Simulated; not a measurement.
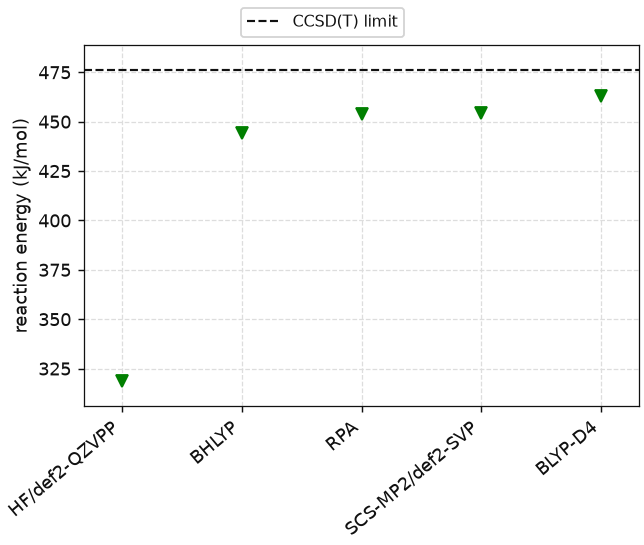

Electronic reaction energy of CH₆GaNO ([CH3][Ga]([NH2])[OH]) → CH₂ ([CH2]) [triplet] + GaNH₄O ([NH2][GaH][OH]) (SMILES in brackets) at several levels (functionals in def2-TZVPP unless a basis is named), isolated molecules at PBE0-D4 triple-zeta geometries, minima by their frequencies, no zero-point or thermal terms. The line is frozen-core CCSD(T) at the basis limit (MP2 extrapolated from triple and quadruple zeta, plus CCSD(T) less MP2 in a smaller set). RPA holds a correlation term that converges slowly with the basis, so part of the distance to the limit is basis error. No dispersion term is added to BHLYP. The distance of SCS-MP2/def2-SVP to the limit includes basis error. The limit lies 13.6 kJ/mol from CCSD(T)/def2-TZVPP, so the line itself is uncertain by a part of that.

Q: What range do the values span, the line included?

A: From 318.6 kJ/mol (HF/def2-QZVPP) to 476.1 kJ/mol (CCSD(T) limit).

Q: Give the values.

A:
| level | kJ/mol | less CCSD(T) limit |
| --- | --- | --- |
| HF/def2-QZVPP | 318.6 | −157.6 |
| BHLYP | 444.3 | −31.8 |
| RPA | 453.8 | −22.3 |
| SCS-MP2/def2-SVP | 454.6 | −21.5 |
| BLYP-D4 | 463.2 | −12.9 |
| CCSD(T) limit | 476.1 | 0.0 |

Note: no scalar relativity up to krypton; outer-core shells are correlated without core-valence functions, which makes the correlated values less sure; other spin states of the triplet species weren't compared here.
